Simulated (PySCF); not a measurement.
C$_{2}$H$_{8}$P$_{2}$Si

```xyz
13

C     0.1585    1.0013   -0.4863
C    -0.2317   -0.2975    0.1399
Si   -2.0841   -0.6855    0.2063
P     0.8260   -1.4522    0.7781
P     2.8604   -0.6785    0.4950
H    -0.7177    1.5943   -0.7420
H     0.7350    0.8331   -1.4003
H     0.7898    1.5899    0.1853
H    -2.7347    0.4043    0.9421
H    -2.5909   -0.6865   -1.1706
H    -2.2918   -1.9737    0.8542
H     2.6038    0.5967    0.9966
H     2.6731   -0.2454   -0.8161
```

Geometry: GFN2-xTB.

The calculation used PySCF, PBE0/pcSseg-1, SCF density, gas phase, non-relativistic.

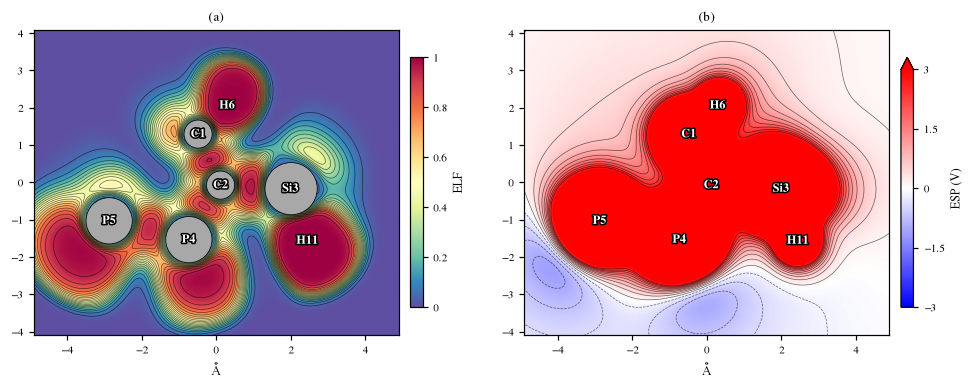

Figure 1. (a) electron localisation function; (b) molecular electrostatic potential on the plane of atoms C2, Si3 and H11. Grey discs cover the atomic cores in the ELF map.

Question: Interpret the plot.

Answer: The plane passes through C, Si, P and H nuclei. C–C (1.49 Å): the ELF peaks at about 0.95 between the atoms: a covalent bond. C–P (1.69 Å): the ELF peaks at about 0.90 between the atoms: a covalent bond. C–Si (1.89 Å): the ELF peaks at about 0.95 between the atoms (a shared electron pair). P–P (2.19 Å): the ELF peaks at about 0.95 between the atoms, as expected for a shared electron pair. C–H (1.09 Å): the ELF climbs to about 1 towards the hydrogen, as it does in any bond to H; an ordinary covalent bond to hydrogen. The ELF also peaks beside P4 and P5, away from the bonds: lone-pair regions. In this plane, outside the dense part of the molecule, the potential is most negative (−1.1 V) near P5.

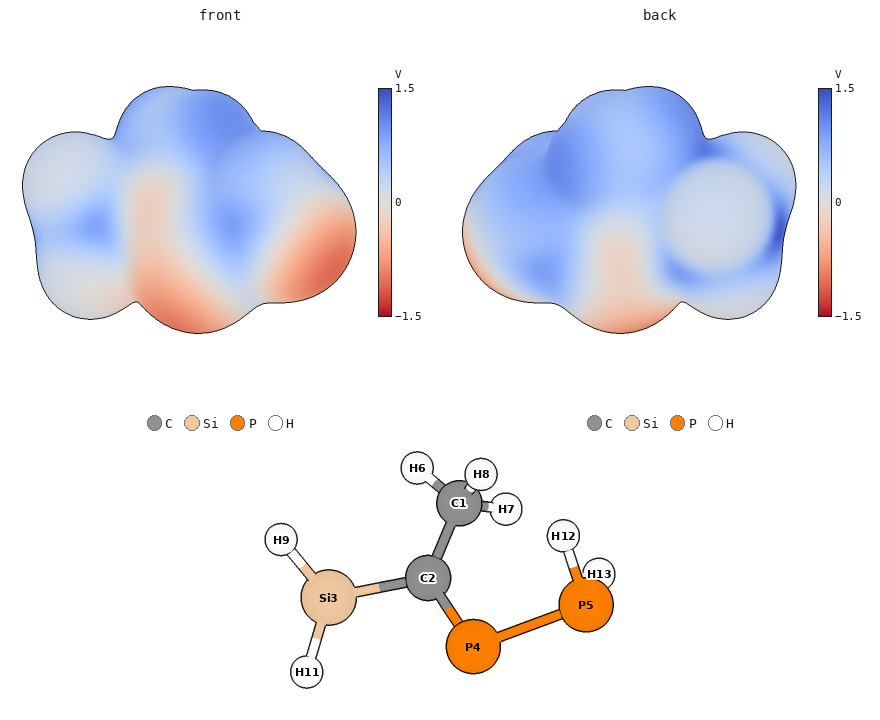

Figure 2. The electrostatic potential painted on the density surface at 0.002 e/bohr³, seen from the front and from behind; the colour scale runs from red (negative) to blue (positive). The bare structure is drawn below in the same view.

Question: Describe the electrostatic potential map.

Answer: The most negative region (about −1.0 V) lies over P5, the most positive (about +1.2 V) over Si3.

Cost: the PBE0/pcSseg-1 NMR shielding run behind this (13 atoms in its input) took 59 s on one thread (processor not recorded).
